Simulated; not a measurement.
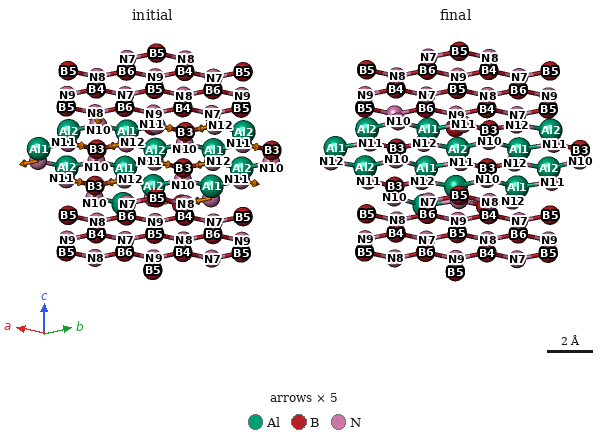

The structure of solid AlB2N3 (a generated structure, set up in P-62m) (coarse preliminary run) before (left) and after (right) a relaxation, at one scale. The orange arrows give the displacements (the part carried along by the change of the cell is left out), 5 times their true length.

A ball-and-stick model of the atoms within 5.8 Å of the atom that moves most (axes of the cell of the calculation), seen from a free direction.

All numbers below come from DFT PBE, scalar-relativistic, plane waves, PAW. (plane-wave cutoff 420 eV; k-point mesh 6 × 6 × 4; occupations gaussian; smearing width 0.1 eV; no spin polarisation; cell and atoms relaxed; force threshold 0.04 eV/Å; at most 70 steps)

> Summarise the run.

The largest moves relative to the cell, 0.20 Å, are those of N10, N11 and N12. N11 goes along −a. Largest moves by element: N 0.20 Å, B 0.01 Å. Al stays in place. Cell: a = b 4.532 → 4.755 Å (+4.9 %), c 6.961 → 6.929 Å (−0.5 %). Volume +9.6 %. Near-neighbour distances that change, for instance: Al1–N10 1.511 → 1.692 Å, B3–N10 1.511 → 1.388 Å, B4–N7 1.511 → 1.589 Å, B4–N8 1.511 → 1.577 Å. Bond angles that change, for instance: Al1–N10–Al2 120.0° → 108.4°, Al1–N10–B3 120.0° → 125.8°. The space group stays P-62m (No. 189). After 6 accepted moves (8 points after the start) the energy has fallen by 509 meV per atom. Largest force component: 14 eV/Å at the start, 0.012 eV/Å at the end. Pressure: 40.12 GPa at the start and 0.11 GPa at the end. At 2 points the geometry stayed and the basis and grid were re-selected for the new cell (energy shift of 4.5 meV per atom at most each time). The run took 96 s on 1 thread of Arm Neoverse V1 (shared host), peak memory 0.37 GiB.

Limits of the set-up: without a dispersion correction the spacing of layers or molecules that only dispersion holds together is unreliable.
